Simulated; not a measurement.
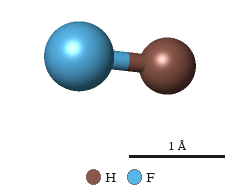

Starting structure of HF. The picture is a ball-and-stick view, seen at a tilt.

It is one of the separated reactants of a reaction.

The calculation used RKS PBE0-D4/def2-TZVP.

Input
```yaml
crystal:
  periodic: [false, false, false]
  atoms:
    - {symbol: H, position_ang: [0.386234, 1.085902, 1.036488]}
    - {symbol: F, position_ang: [-0.265505, 0.448280, 1.433824]}
basis:
  gaussian: {orbitals: def2-TZVP}
hamiltonian: {xc: pbe0, dispersion: d4}
relax: {f_tol: 0.005, max_steps: 200}
```

Run as
```bash
dft run in.yaml --threads 4 --pin off --events-out ev --progress --plain --max-ram 9574MiB
```

Predict the outcome.

After 5 geometry steps the energy has fallen by 3.27 kcal/mol. Largest force component: 2.3 eV/Å at the start, under 0.0001 eV/Å at the end. The largest moves after the best rigid fit, 0.037 Å, are those of H1 and F2. By element the largest moves are F 0.037 Å, H 0.037 Å. Among the contacts that change: H1–F2 0.995 → 0.920 Å. Cost: 0.6 s on 4 threads of Arm Neoverse V2, with other jobs on the host.

History of the run:

```
step  E − E(0), kcal/mol  largest force component, eV/Å
   0                0.00                         2.2800
   1               -3.04                         0.6817
   2               -3.26                         0.1586
   3               -3.26                         0.0711
   4               -3.27                         0.0078
   5               -3.27                         0.0000
```

Final geometry:

```xyz
2

H     0.3618    1.0620    1.0514
F    -0.2411    0.4722    1.4189
```
